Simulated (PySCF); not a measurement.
## Electronic structure of ClF in real space

```yaml
atoms:
  - { symbol: Cl, position_ang: [0.0000, 0.0000, -0.5710] }
  - { symbol: F, position_ang: [0.0000, 0.0000, 1.0510] }
```

All numbers below come from PySCF, PBE0/def2-TZVPPD, non-relativistic Hamiltonian with scalar-relativistic core potentials where named, at a bond length of 1.622 Å.

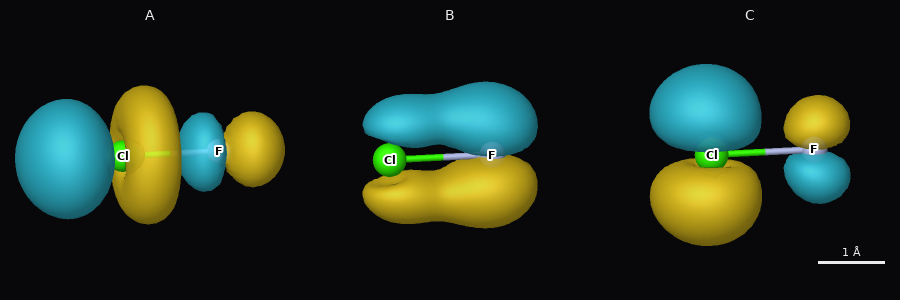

Figure 1. Three frontier orbitals, each drawn at the value that holds 80 % of its norm (yellow and cyan are the two phases), in no order; of a degenerate pair one member is drawn.

Label each orbital by symmetry, say whether it is occupied, and order them by energy.

Orbital B: π, occupied, −14.01 eV; mainly on F (80 %).
Orbital C: π, occupied, −9.47 eV; mainly on Cl (80 %).
Orbital A: σ, empty, −3.12 eV; shared between the atoms (Cl 70 %, F 30 %).

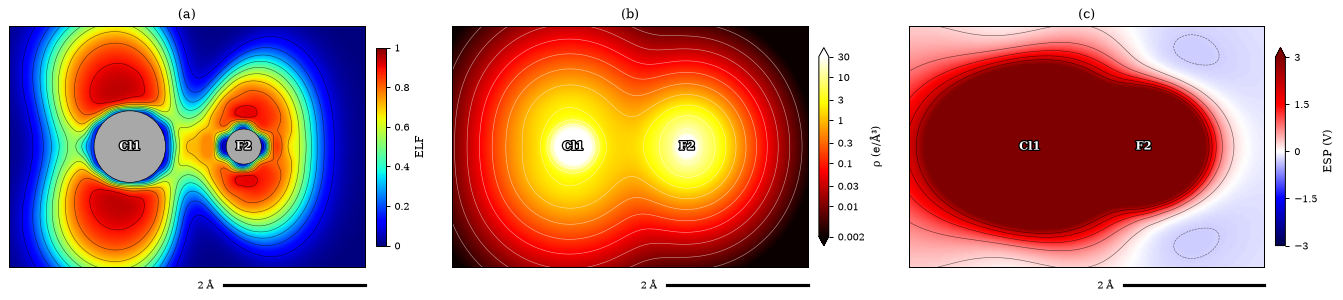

Figure 2. (a) electron localisation function; (b) electron density; (c) electrostatic potential on a plane that holds the molecular axis. Grey discs cover the atomic cores in the ELF map.

Describe what can be read from this map.

- Atoms in the plane: Cl and F.
- Cl–F (1.62 Å): ρ at the midpoint is about 1.5 e/Å³; the ELF peaks at about 0.75 between the atoms: localised, covalent bonding.
- The ELF also peaks beside Cl1 and F2, away from the bonds: lone-pair regions.
- In this plane, outside the dense part of the molecule, the potential is most negative (−0.3 V) near F2.

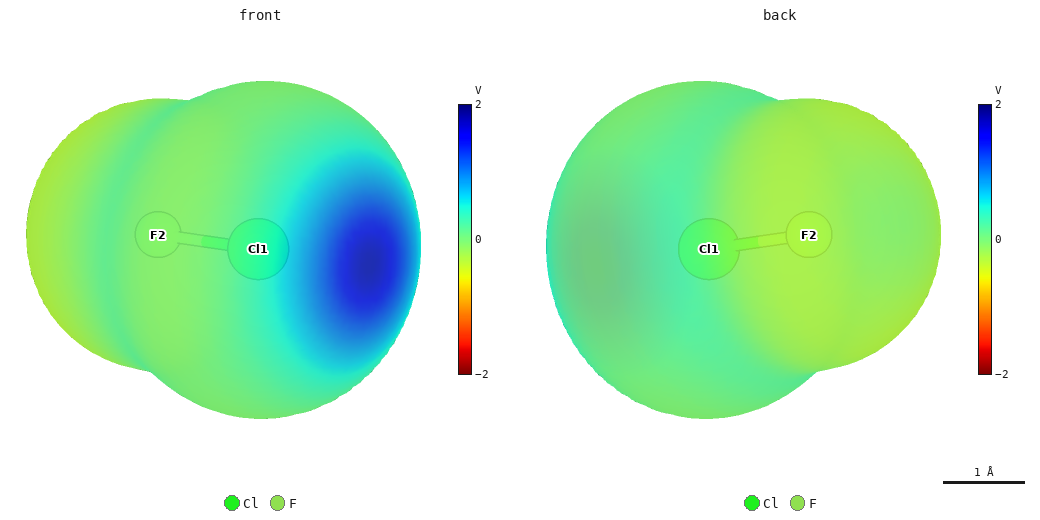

Figure 3. The molecular electrostatic potential painted on the density surface at 0.001 e/bohr³, seen from the front and from behind; the colour scale runs from red (negative) to blue (positive).

Describe the electrostatic potential map.

The most negative region (about −0.3 V) lies over F2, the most positive (about +1.7 V, or +39 kcal/mol for a unit charge) over Cl1. Cl1 shows a σ-hole: about +1.7 V, or +39 kcal/mol for a unit charge at the tip opposite its bond, against about 0.0 V on its flanks.
